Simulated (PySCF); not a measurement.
SiO (charge +1, doublet)

```xyz
2

Si    0.0000    0.0000   -0.5533
O     0.0000    0.0000    0.9677
```

Computed with PBE0/def2-TZVP, non-relativistic Hamiltonian with scalar-relativistic core potentials where named, at a bond length of 1.521 Å (PySCF).

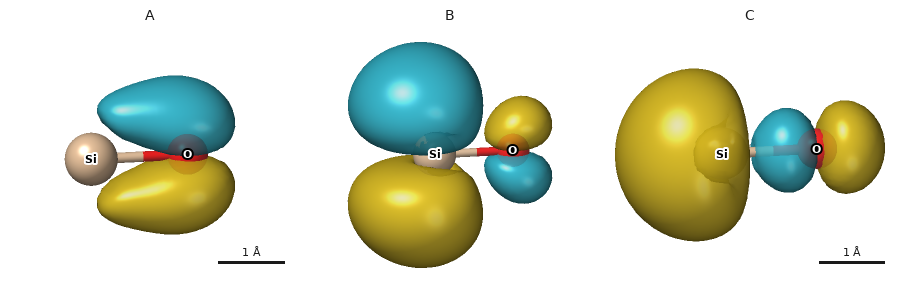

Figure 1. Three frontier α-spin orbitals, each drawn at the value that holds 80 % of its norm (yellow and cyan are the two phases), in no order; of a degenerate pair one member is drawn.

Question: Label each orbital by symmetry, say whether it is occupied, and order them by energy.

Answer: Orbital C: σ, occupied in this spin, −18.30 eV; mainly on Si (70 %).
Orbital A: π, occupied in this spin, −18.18 eV; mainly on O (80 %).
Orbital B: π, empty in this spin, −9.91 eV; mainly on Si (90 %).

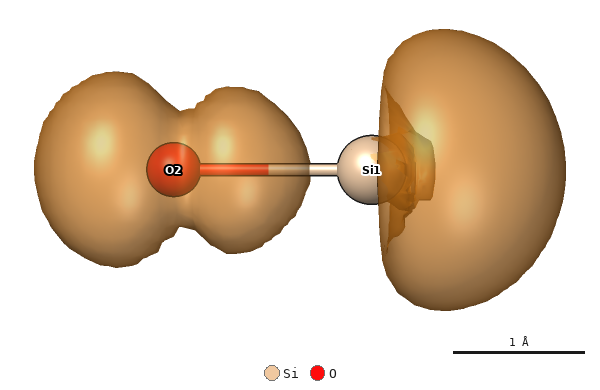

Figure 2. Isosurfaces of the spin density at +0.04 (orange) and −0.04 e/Å³ (purple), seen from one side.

Question: Where is the unpaired spin?

Answer: The unpaired spin (1 electron) lies mostly on O2 (about 0.5) and Si1 (about 0.5), in electrons by Hirshfeld's partition. Only one sign reaches the isovalue.

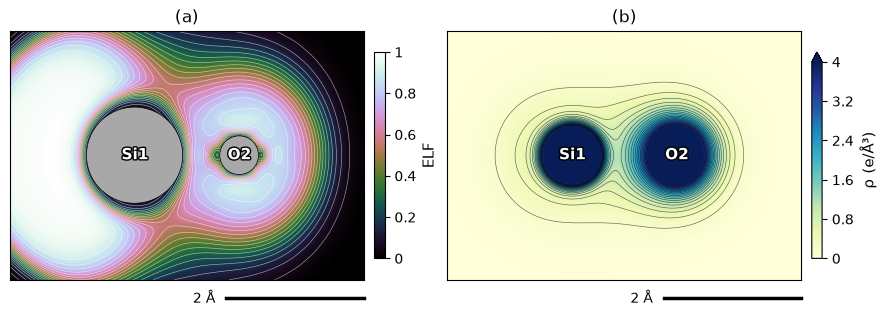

Figure 3. (a) ELF; (b) electron density on a plane that holds the molecular axis. Grey discs cover the atomic cores in the ELF map.

Question: What does the map show?

Answer: The section cuts through Si and O sites. Si–O (1.52 Å): ρ is about 1.3 e/Å³ halfway; the ELF peaks at about 0.80 in the valence shell of O, 0.6 Å from its nucleus, and is about 0.40 at the midpoint. The ELF also peaks beside O2 and Si1, away from the bonds: non-bonding electrons, paired or unpaired.
